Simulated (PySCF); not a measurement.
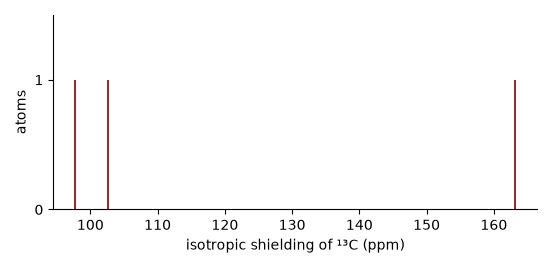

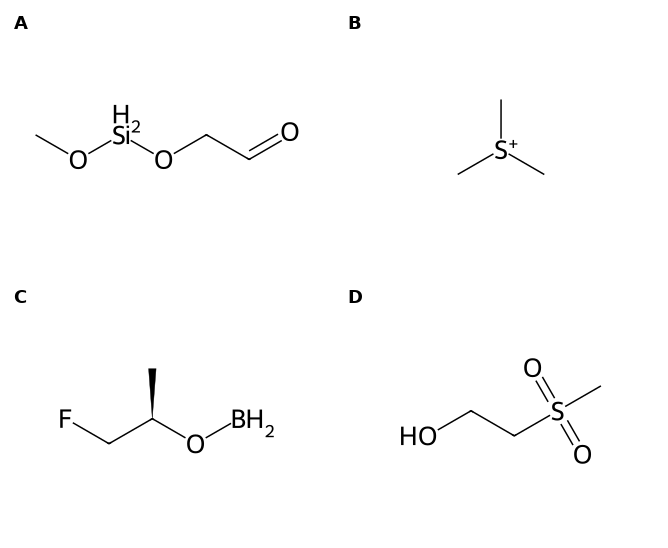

The sticks are computed shieldings of one of the molecules, for one fixed geometry (PBE0-D3(BJ)/def2-SVP) without averaging over rotations. Low shielding means a high chemical shift. Method: GIAO PBE0/pcSseg-1 NMR shielding, non-relativistic, IEF-PCM chloroform (PySCF 2.14.0).

Which molecule gives this pattern?

Answer. C, `BO[C@H](C)CF`. Its 3 C atoms give lines at 97.7, 102.6, 163.2 ppm.

Timing: 4 timed runs behind this (PBE0/pcSseg-1 NMR shielding; inputs of 13 to 15 atoms) took 21 to 52 s of wall time each, on one thread (processor not recorded).
